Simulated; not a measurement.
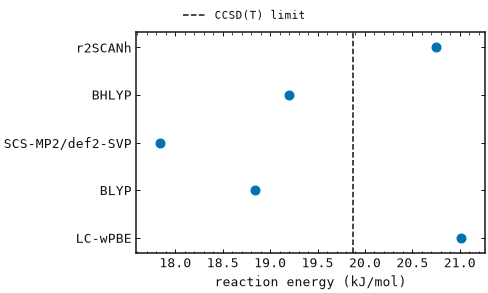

Electronic reaction energy of C₂H₉AlSi ([CH3][AlH][SiH2]C) + BH₃S (BS) → CH₆AlBS ([CH3][AlH][BH]S) + CH₆Si (C[SiH3]) (SMILES in brackets) at several levels (functionals in def2-TZVPP unless a basis is named), isolated molecules at PBE0-D4 triple-zeta geometries, minima by their frequencies, no zero-point or thermal terms. The line is frozen-core CCSD(T) at the basis limit (MP2 extrapolated from triple and quadruple zeta, plus CCSD(T) less MP2 in a smaller set). The distance of SCS-MP2/def2-SVP to the limit includes basis error.

Which level comes closest to the line (CCSD(T) limit), and which misses most?

Answer. Closest BHLYP (19.2 kJ/mol), against 19.9 kJ/mol; farthest SCS-MP2/def2-SVP (17.8 kJ/mol).

What range do the values span, the line included?

Answer. From 17.8 kJ/mol (SCS-MP2/def2-SVP) to 21.0 kJ/mol (LC-wPBE).

Caveats: one conformer of each flexible molecule.
